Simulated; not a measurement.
# Rb2CdSe2O6 (R-3m): bands and screening cutoff converge together

Wanted: the G0W0 gap of Rb2CdSe2O6 (R-3m) over a grid of bands and cutoffs.

Method: G0W0 on PBE, plane waves, PAW; PAW set soft_1.

### Step 1. The starting structure

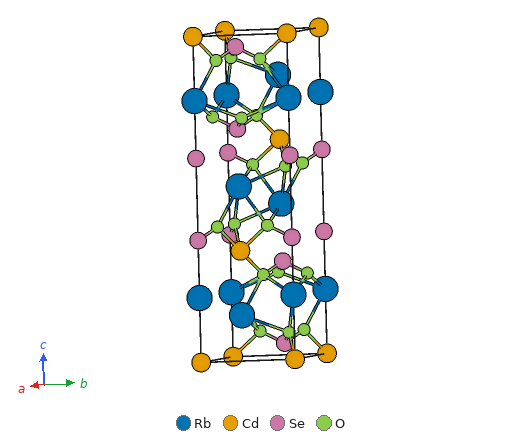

Start, viewed slightly off an axis; rubidium blue, cadmium orange, selenium pink, oxygen green. This picture shows the conventional cell, with its axes. Bonds to atoms that aren't drawn are left out. Some periodic images of atoms are drawn too.

Structure file:

```cif
data_structure
_symmetry_space_group_name_H-M 'R-3m:H'
_symmetry_Int_Tables_number 166
_cell_length_a 5.7503
_cell_length_b 5.7503
_cell_length_c 19.6685
_cell_angle_alpha 90.000
_cell_angle_beta 90.000
_cell_angle_gamma 120.000
_cell_volume 563.23
loop_
_atom_site_label
_atom_site_type_symbol
_atom_site_symmetry_multiplicity
_atom_site_Wyckoff_symbol
_atom_site_fract_x
_atom_site_fract_y
_atom_site_fract_z
_atom_site_occupancy
Rb1 Rb 6 c 0.00000 0.00000 0.80227 1
Cd1 Cd 3 a 0.00000 0.00000 0.00000 1
Se1 Se 6 c 0.66667 0.33333 0.95919 1
O1 O 18 h 0.82276 0.17724 0.92204 1
```

Geometry: measured cell, ions relaxed with PBE. The runs that relaxed it are not among those shown.

### Step 2. 150 empty bands, screening to 50 eV

Now the one-shot GW correction: screening in the RPA, then the self-energy of the levels asked for. This step takes PAW set soft_1 files.

The input, input.yaml:

```yaml
crystal:
  lattice:
    - [2.87515, 1.6599686265, 6.5561666667]
    - [-2.87515, 1.6599686265, 6.5561666667]
    - [0.0, -3.3199372529, 6.5561666667]
  atoms:
    - { symbol: Rb, position: [0.8022665693, 0.8022665693, 0.8022665693] }
    - { symbol: Rb, position: [0.1977334307, 0.1977334307, 0.1977334307] }
    - { symbol: Cd, position: [0.0, 0.0, 0.0] }
    - { symbol: Se, position: [0.6258540386, 0.6258540386, 0.6258540386] }
    - { symbol: Se, position: [0.3741459614, 0.3741459614, 0.3741459614] }
    - { symbol: O, position: [0.7448088786, 0.27651698, 0.7448088786] }
    - { symbol: O, position: [0.7448088786, 0.7448088786, 0.27651698] }
    - { symbol: O, position: [0.27651698, 0.7448088786, 0.7448088786] }
    - { symbol: O, position: [0.2551911214, 0.72348302, 0.2551911214] }
    - { symbol: O, position: [0.72348302, 0.2551911214, 0.2551911214] }
    - { symbol: O, position: [0.2551911214, 0.2551911214, 0.72348302] }
kpoints:
  mp_grid: { grid: [2, 2, 2] }
hamiltonian:
  xc: pbe
  pseudopotentials: { kind: paw, paw: { folder: soft_1 } }
scf:
  occupations: { method: fixed }
gw:
  n_empty_bands: 150
  ecut_chi: 50
  qp_bands: [v3, c3]
  qp_kpoints: band_edges
  screening: { model: contour_deformation }
```

Command:

```
dft run input.yaml --threads 2 --pin off --max-ram 92160MiB --backend cuda --events-out ev --progress --plain --runs-dir out --devices 1 --max-vram 13GiB
```

Numbers of over 12 decimals in the logs are rounded to 6 here.

What it wrote:

```text
GPUs: using 1 of 1 available (devices: 1).
Engine: dft, x86_64-unknown-linux-gnu
Pseudopotentials: kind: paw
Pseudopotential: Rb, paw, valence charge 9, recommended cutoff 420 eV (normal), soft_1/Rb.paw
Pseudopotential: Cd, paw, valence charge 20, recommended cutoff 420 eV (normal), soft_1/Cd.paw
Pseudopotential: Se, paw, valence charge 16, recommended cutoff 420 eV (normal), soft_1/Se.paw
Pseudopotential: O, paw, valence charge 6, recommended cutoff 420 eV (normal), soft_1/O.paw
Functional definition: PBE
  parameter kappa = 0.804
  parameter beta = 0.066725
  exchange = pbe_x(kappa = kappa, mu = beta*pi^2/3)
  correlation = pbe_c(beta = beta)
device memory: the entry about to start is reckoned to put 3.0 GiB on a device that reports 52.8 GiB free (of which the cap on the GPU budget leaves the run 13.0 GiB)
GPU FFT provider: cuFFT
GPU libraries: cuBLAS 13.8.2, cuFFT 12.4.0, cuSOLVER 12.3.4
Crystal: 11 atoms, lattice volume = 187.742 Å³
Basis set: ecut = 420 eV, 3717 PW (Γ)
Bands: 64, of which v1, the nominal top of the filled ones, is band 53 counted from 1 (52 counted from 0)
Symmetry: 12 space group operations
Space group: R-3m (ITA 166), of the structure as read, at distance tolerance 5.7e-5 Å
k-points: 4 of 8
Non-local potential: Rb, projectors of the file, l = 0: 3, l = 1: 2, l = 2: 2
Non-local potential: Cd, projectors of the file, l = 0: 3, l = 1: 2, l = 2: 2, l = 3: 1
Non-local potential: Se, projectors of the file, l = 0: 2, l = 1: 2, l = 2: 3, l = 3: 1
Non-local potential: O, projectors of the file, l = 0: 2, l = 1: 2, l = 2: 1
PAW form: soft (Blöchl's): semilocal exchange-correlation on the pseudo side does not see the compensation charge
PAW one-centre angular grid: Rb, 110 points (default); XC on 64 Gauss nodes
PAW one-centre angular grid: Cd, 590 points (default); XC on 64 Gauss nodes
PAW one-centre angular grid: Se, 590 points (default); XC on 64 Gauss nodes
PAW one-centre angular grid: O, 110 points (default); XC on 64 Gauss nodes
Initial density: superposition of atomic densities (chi_scale 0.1, normalization cell, long waves kept (reshape's long-wave potential 0.06 eV rms))
Initial wavefunctions: pseudopotential atomic-orbital guess
GPU buffer pool allocated for 125000 grid points (all kernels)
GPU transforms: local potential and band sums: pruned to the plane-wave sphere, on 50×50×50
Functional: x = pbe(κ = 0.804, μ = 0.219515), c = pbe(β = 0.066725)
SCF iter   1: F=—  HF=-29140.343493 eV  |F-HF|=—  |Δ(HF+E_count)|=         —  Δρ=8.32e-2  dr2=2.59e1  ethr=3.10e-3  ⟨swp⟩=4.8  Hψ=822  notcnv=0  defer=27
preconditioner: auto → Resta (q_TF=auto, 2.480 Å⁻¹)  ε∞=3.8  [insulator: Δε(μ)=2.700 eV  Ē_g=13.922 eV  n_scr=46 (ndim 8)  ℏωp=23.3 eV  f_vac=0.022  ε∞_Penn≈3.8]
SCF iter   2: F=—  HF=-29132.777336 eV  |F-HF|=—  |Δ(HF+E_count)|=    7.57e0  Δρ=3.46e-2  dr2=4.71e0  ethr=3.10e-3  ⟨swp⟩=3.0  Hψ=554  notcnv=0  defer=30
SCF iter   3: F=—  HF=-29131.146117 eV  |F-HF|=—  |Δ(HF+E_count)|=    1.63e0  Δρ=1.11e-2  dr2=3.85e-1  ethr=3.10e-3  ⟨swp⟩=3.0  Hψ=557  notcnv=0  defer=30
SCF iter   4: F=—  HF=-29131.064453 eV  |F-HF|=—  |Δ(HF+E_count)|=   8.17e-2  Δρ=5.88e-3  dr2=8.21e-2  ethr=3.63e-4  ⟨swp⟩=3.0  Hψ=457  notcnv=0  defer=32
SCF iter   5: F=—  HF=-29131.056326 eV  |F-HF|=—  |Δ(HF+E_count)|=   8.13e-3  Δρ=3.94e-3  dr2=2.83e-2  ethr=7.74e-5  ⟨swp⟩=3.0  Hψ=468  notcnv=0  defer=35
SCF iter   6: F=—  HF=-29131.051173 eV  |F-HF|=—  |Δ(HF+E_count)|=   5.15e-3  Δρ=7.62e-4  dr2=1.12e-3  ethr=2.67e-5  ⟨swp⟩=2.5  Hψ=350  notcnv=0  defer=36
SCF iter   7: F=—  HF=-29131.052071 eV  |F-HF|=—  |Δ(HF+E_count)|=   8.98e-4  Δρ=1.88e-4  dr2=1.04e-4  ethr=1.06e-6  ⟨swp⟩=2.0  Hψ=501  notcnv=0  defer=35
SCF iter   8: F=—  HF=-29131.052111 eV  |F-HF|=—  |Δ(HF+E_count)|=   4.05e-5  Δρ=9.60e-5  dr2=2.03e-5  ethr=9.81e-8  ⟨swp⟩=2.0  Hψ=440  notcnv=0  defer=33
[...]
device memory: the entry about to start is reckoned to put 3.7 GiB on a device that reports 52.0 GiB free (of which the cap on the GPU budget leaves the run 13.0 GiB)
NSCF: frozen V_eff on 4 k-points
[...]
device memory: the entry about to start is reckoned to put 2.8 GiB on a device that reports 50.0 GiB free (of which the cap on the GPU budget leaves the run 13.0 GiB)
NSCF: frozen V_eff on 4 k-points
G₀W₀ screening: q 1/4
[... further progress lines ...]
device memory: the entry about to start is reckoned to put 1.3 GiB on a device that reports 49.9 GiB free (of which the cap on the GPU budget leaves the run 13.0 GiB)
NSCF: frozen V_eff on 1 k-points
device memory: the entry about to start is reckoned to put 1.3 GiB on a device that reports 50.3 GiB free (of which the cap on the GPU budget leaves the run 13.0 GiB)
NSCF: frozen V_eff on 1 k-points
device memory: the entry about to start is reckoned to put 1.3 GiB on a device that reports 49.6 GiB free (of which the cap on the GPU budget leaves the run 13.0 GiB)
NSCF: frozen V_eff on 1 k-points
SCF converged after 11 iterations
Free energy (F): -29131.052131 eV
Harris-Foulkes:  -29131.052131 eV  (|F-HF|=7.96e-9)
Internal energy: -29131.052131 eV  (E = F + TS)
E sigma→0 (E₀):  -29131.052131 eV
Fermi energy:    5.601621 eV
--- Per-component energies (eV) ---
  E_band       = -1532.025873
  E_kinetic    = 2035.533255
  E_local      = -14104.034877  (includes V_loc(G=0)·N_el)
  E_nonlocal   = 107.945445
  E_hartree    = 6443.819468
  E_xc         = -1005.412532
  E_vxc        = -1184.678091  (∫ρ·V_xc dr)
  E_paw        = -14580.925934  (= ΣΔE_a)
  E_vpaw       = -1274.433556  (= ΣTr[D̂ρ^β])
  E_aug_tail   = 0.004282  (compensation charges beyond the density's cutoff)
  E_ewald      = -8027.981240
  E_smearing   = -0.000000  (= −TS)
  E_closure    = -0.000000  (closes the sum)
  Σ components = -29131.052131   (vs F -29131.052131, Δ=0.00e0)
--- Band table (eV) ---
  k-point 0: bands = [... 49 lower, 5.3284, 5.4249, 5.4249, 5.4818, 9.4926, 10.3183, 10.3183, 10.9785, ... 7 higher]
  k-point 1: bands = [... 49 lower, 5.1302, 5.2936, 5.4511, 5.6016, 10.1867, 10.3376, 11.1019, 11.8973, ... 7 higher]
  k-point 2: bands = [... 49 lower, 5.1244, 5.4266, 5.4977, 5.5689, 10.1290, 10.4937, 11.0900, 11.8484, ... 7 higher]
  k-point 3: bands = [... 49 lower, 5.3356, 5.3607, 5.4484, 5.4582, 9.7724, 10.3448, 10.3999, 10.3999, ... 7 higher]
--- G₀W₀: contour deformation, 6 samples at zero and on the imaginary axis and 1 off it, 8 q-points, 150 empty bands' worth ---
  eigenvalues of the whole cell's RPA ε∞ on this k-mesh (on a slab, of 1 + 4πα/V) = 2.6802, 3.5511, 3.5511; static W/v taken at q = 0 is 0.300213
  gw.qp_kpoints: band_edges: 4 of 4 stored k-points solved, in 1 pass; an edge of the gap read off the rows below is read off those points alone
    ik  band        ε_KS         Σx   Σc(E_QP)       V_xc       Z   E_QP_lin       E_QP  E_QP is
     0    51      5.4249   -27.8315     4.7112   -22.4881  0.7655     4.7867     4.7928  root
     0    52      5.4249   -27.8315     4.7112   -22.4881  0.7655     4.7867     4.7928  root
     0    53      5.4818   -26.4157     5.1164   -20.6302  0.7515     4.8052     4.8127  root
     0    54      9.4926    -9.8562    -3.7471   -14.9272  0.8328    10.8341    10.8165  root
     0    55     10.3183   -10.9162    -3.0178   -15.3999  0.8120    11.8078    11.7842  root
     0    56     10.3183   -10.9162    -3.0178   -15.3999  0.8120    11.8078    11.7842  root
     1    51      5.2936   -23.0815     3.7270   -18.6583  0.7758     4.5905     4.5975  root
     1    52      5.4511   -27.6867     4.7678   -22.2943  0.7637     4.8206     4.8265  root
     1    53      5.6016   -24.3126     3.9222   -19.7564  0.7727     4.9620     4.9676  root
     1    54     10.1867   -11.8839    -3.0012   -16.3142  0.8118    11.6373    11.6157  root
     1    55     10.3376   -11.3172    -2.9134   -15.6984  0.8094    11.8287    11.8053  root
     1    56     11.1019   -10.1490    -3.4896   -15.1840  0.8157    12.6774    12.6473  root
     2    51      5.4266   -23.5517     3.7648   -19.0854  0.7769     4.7182     4.7251  root
     2    52      5.4977   -27.8914     4.7669   -22.5117  0.7642     4.8794     4.8850  root
[...]
3    52      5.4484   -26.3440     5.1176   -20.5479  0.7513     4.7622     4.7699  root
     3    53      5.4582   -23.7000     3.6980   -19.3866  0.7769     4.8376     4.8428  root
     3    54      9.7724   -10.7455    -3.8192   -16.0836  0.8267    11.3161    11.2912  root
     3    55     10.3448   -10.2359    -3.5705   -15.2108  0.8272    11.7702    11.7491  root
     3    56     10.3999   -10.9143    -3.0944   -15.5027  0.8107    11.9192    11.8939  root
```

Wall time 9.9 s (1 × NVIDIA H100 80GB HBM3 (shared by 6 runs) with 2 threads of AMD EPYC 7R13 (Zen 3), shared host); peak memory 1.2 GiB.

This step gave:

| Item | Value |
| --- | --- |
| bands summed | 203 |
| RPA ε∞ on this mesh (eigenvalues) | 2.680, 3.551, 3.551 |
| plane waves in the screening matrix | 163 |
| q-points in the mesh | 8 |
| G0W0 gap on the mesh | 5.849 eV |
| k of the valence top | 0, 0, -0.5 |
| k of the conduction bottom | 0, 0, 0 |
| starting gap on the mesh | 3.891 eV |
| Z at the valence top | 0.7727 |
| Z at the conduction bottom | 0.8328 |
| least direct G0W0 gap on the computed points | 6.004 eV |

The gap on the mesh goes from 3.89 eV to 5.85 eV, a correction of +1.96 eV. Between the two edge states, bare exchange in place of the xc potential would open the gap by 9.63 eV, and correlation takes back 7.67 eV.

### Step 3. 783 empty bands, screening to 50 eV

input.yaml: that of step 2 with these lines changed.

```diff
@@ -25,3 +25,3 @@
 gw:
-  n_empty_bands: 150
+  n_empty_bands: 783
   ecut_chi: 50
```

What it wrote:

```text
GPUs: using 1 of 1 available (devices: 1).
[...]
GPU FFT provider: cuFFT
GPU libraries: cuBLAS 13.8.2, cuFFT 12.4.0, cuSOLVER 12.3.4
Crystal: 11 atoms, lattice volume = 187.742 Å³
Basis set: ecut = 420 eV, 3717 PW (Γ)
Bands: 64, of which v1, the nominal top of the filled ones, is band 53 counted from 1 (52 counted from 0)
Symmetry: 12 space group operations
[...]
k-points: 4 of 8
[...]
1    52      5.4511   -27.6867     4.5533   -22.2943  0.7640     4.6011     4.6120  root
[...]
3    53      5.4582   -23.7000     3.4846   -19.3866  0.7772     4.6197     4.6294  root
     3    54      9.7724   -10.7455    -4.2010   -16.0836  0.8262    10.9226    10.9095  root
     3    55     10.3448   -10.2359    -3.8879   -15.2108  0.8267    11.4438    11.4318  root
     3    56     10.3999   -10.9143    -3.3734   -15.5027  0.8103    11.6309    11.6149  root
[key lines of the parts left out:]
SCF converged after 11 iterations
Free energy (F): -29131.052131 eV
Fermi energy:    5.601621 eV
```

The job ended after 11 s (1 × NVIDIA H100 80GB HBM3 (shared by 6 runs) with 2 threads; peak memory 1.5 GiB; 12 s of CPU time).

Numbers from this step:

| Quantity | Value |
| --- | --- |
| bands summed | 836 |
| RPA ε∞ on this mesh (eigenvalues) | 2.689, 3.564, 3.564 |
| plane waves in the screening matrix | 163 |
| G0W0 gap on the mesh | 5.690 eV |
| k of the valence top | 0, 0, -0.5 |
| k of the conduction bottom | 0, 0, 0 |
| starting gap on the mesh | 3.891 eV |
| least direct G0W0 gap on the computed points | 5.831 eV |

Against the run with 2×2×2 mesh, 150 empty bands, screening to 50 eV, PAW set soft_1 files, the gap moves by −0.16 eV.

### Step 4. 426 empty bands, screening to 100 eV

Bands and screening cutoff are moved together, since each hides the error of the other.

input.yaml: that of step 3 with these lines changed.

```diff
@@ -25,4 +25,4 @@
 gw:
-  n_empty_bands: 783
-  ecut_chi: 50
+  n_empty_bands: 426
+  ecut_chi: 100
   qp_bands: [v3, c3]
```

What it wrote:

```text
GPUs: using 1 of 1 available (devices: 1).
[...]
GPU FFT provider: cuFFT
GPU libraries: cuBLAS 13.8.2, cuFFT 12.4.0, cuSOLVER 12.3.4
Crystal: 11 atoms, lattice volume = 187.742 Å³
Basis set: ecut = 420 eV, 3717 PW (Γ)
Bands: 64, of which v1, the nominal top of the filled ones, is band 53 counted from 1 (52 counted from 0)
Symmetry: 12 space group operations
[...]
k-points: 4 of 8
[...]
1    52      5.4511   -27.6867     4.5906   -22.2943  0.7559     4.6396     4.6494  root
[...]
3    53      5.4582   -23.7000     3.4124   -19.3866  0.7696     4.5458     4.5571  root
     3    54      9.7724   -10.7455    -4.1717   -16.0836  0.8213    10.9524    10.9388  root
     3    55     10.3448   -10.2359    -3.8134   -15.2108  0.8222    11.5198    11.5062  root
     3    56     10.3999   -10.9143    -3.3661   -15.5027  0.8048    11.6380    11.6222  root
[key lines of the parts left out:]
SCF converged after 11 iterations
Free energy (F): -29131.052131 eV
Fermi energy:    5.601621 eV
```

It took 6.4 s on 1 × NVIDIA H100 80GB HBM3 (shared by 6 runs) with 2 threads; peak memory 1.4 GiB; 8.6 s of CPU time.

The G0W0 gap on the mesh is 5.763 eV.

### Step 5. 2215 empty bands, screening to 100 eV

input.yaml: that of step 4 with these lines changed.

```diff
@@ -25,3 +25,3 @@
 gw:
-  n_empty_bands: 426
+  n_empty_bands: 2215
   ecut_chi: 100
```

What it wrote:

```text
GPUs: using 1 of 1 available (devices: 1).
[...]
GPU FFT provider: cuFFT
GPU libraries: cuBLAS 13.8.2, cuFFT 12.4.0, cuSOLVER 12.3.4
Crystal: 11 atoms, lattice volume = 187.742 Å³
Basis set: ecut = 420 eV, 3717 PW (Γ)
Bands: 64, of which v1, the nominal top of the filled ones, is band 53 counted from 1 (52 counted from 0)
Symmetry: 12 space group operations
[...]
k-points: 4 of 8
[...]
1    52      5.4511   -27.6867     4.4438   -22.2943  0.7558     4.4887     4.5026  root
[...]
3    53      5.4582   -23.7000     3.2702   -19.3866  0.7696     4.3996     4.4150  root
     3    54      9.7724   -10.7455    -4.3492   -16.0836  0.8211    10.7707    10.7612  root
     3    55     10.3448   -10.2359    -3.9755   -15.2108  0.8221    11.3539    11.3442  root
     3    56     10.3999   -10.9143    -3.5104   -15.5027  0.8048    11.4899    11.4779  root
[key lines of the parts left out:]
SCF converged after 11 iterations
Free energy (F): -29131.052131 eV
Fermi energy:    5.601621 eV
```

Elapsed: 76 s, on 1 × NVIDIA H100 80GB HBM3 (shared by 6 runs) with 2 threads; peak memory 2.8 GiB.

The G0W0 gap on the mesh is 5.740 eV.

### Step 6. 150 empty bands, screening to 150 eV

input.yaml: that of step 5 with these lines changed.

```diff
@@ -25,4 +25,4 @@
 gw:
-  n_empty_bands: 2215
-  ecut_chi: 100
+  n_empty_bands: 150
+  ecut_chi: 150
   qp_bands: [v3, c3]
```

What it wrote:

```text
GPUs: using 1 of 1 available (devices: 1).
[...]
GPU FFT provider: cuFFT
GPU libraries: cuBLAS 13.8.2, cuFFT 12.4.0, cuSOLVER 12.3.4
Crystal: 11 atoms, lattice volume = 187.742 Å³
Basis set: ecut = 420 eV, 3717 PW (Γ)
Bands: 64, of which v1, the nominal top of the filled ones, is band 53 counted from 1 (52 counted from 0)
Symmetry: 12 space group operations
[...]
k-points: 4 of 8
[...]
1    52      5.4511   -27.6867     4.9123   -22.2943  0.7532     4.9676     4.9710  root
[...]
3    53      5.4582   -23.7000     3.7202   -19.3866  0.7675     4.8602     4.8650  root
     3    54      9.7724   -10.7455    -3.7296   -16.0836  0.8210    11.4083    11.3808  root
     3    55     10.3448   -10.2359    -3.4566   -15.2108  0.8212    11.8871    11.8630  root
     3    56     10.3999   -10.9143    -3.0277   -15.5027  0.8042    11.9875    11.9606  root
[key lines of the parts left out:]
SCF converged after 11 iterations
Free energy (F): -29131.052131 eV
Fermi energy:    5.601621 eV
```

Run time: 12 s. Hardware: 1 × NVIDIA H100 80GB HBM3 (shared by 6 runs) with 2 threads; peak memory 1.4 GiB; 9.3 s of CPU time.

The G0W0 gap on the mesh is 5.880 eV.

### Step 7. 783 empty bands, screening to 150 eV

input.yaml: that of step 6 with these lines changed.

```diff
@@ -25,3 +25,3 @@
 gw:
-  n_empty_bands: 150
+  n_empty_bands: 783
   ecut_chi: 150
```

What it wrote:

```text
GPUs: using 1 of 1 available (devices: 1).
[...]
GPU FFT provider: cuFFT
GPU libraries: cuBLAS 13.8.2, cuFFT 12.4.0, cuSOLVER 12.3.4
Crystal: 11 atoms, lattice volume = 187.742 Å³
Basis set: ecut = 420 eV, 3717 PW (Γ)
Bands: 64, of which v1, the nominal top of the filled ones, is band 53 counted from 1 (52 counted from 0)
Symmetry: 12 space group operations
[...]
k-points: 4 of 8
[...]
1    52      5.4511   -27.6867     4.4066   -22.2943  0.7525     4.4501     4.4653  root
[...]
3    53      5.4582   -23.7000     3.2172   -19.3866  0.7667     4.3448     4.3620  root
     3    54      9.7724   -10.7455    -4.3102   -16.0836  0.8194    10.8105    10.8002  root
     3    55     10.3448   -10.2359    -3.9459   -15.2108  0.8201    11.3841    11.3738  root
     3    56     10.3999   -10.9143    -3.5106   -15.5027  0.8031    11.4896    11.4777  root
[key lines of the parts left out:]
SCF converged after 11 iterations
Free energy (F): -29131.052131 eV
Fermi energy:    5.601621 eV
```

Elapsed: 21 s, on 1 × NVIDIA H100 80GB HBM3 (shared by 6 runs) with 2 threads; peak memory 1.8 GiB; 29 s of CPU time.

The G0W0 gap on the mesh is 5.834 eV.

(Part 1 of 2 ends here.)

[Paths, hosts, dates, memory and timing lines, banners, echoed tables and standing remarks are left out of the program output.]

[Logs are printed without paths, hosts, clocks, repeated set-up lines and the standing remarks that a program may print on its own settings, such as how far it seeks lower states.]

[Runs of the session that timed out or met a known fault of the program may be left out.]

[Cells called generated may have been cut or substituted from an entry of the Crystallography Open Database or the Materials Project.]

[Hosts, paths, dates, database ids (printed as entryN), source tags and the programs' standing remarks are cut or masked in the printed files.]
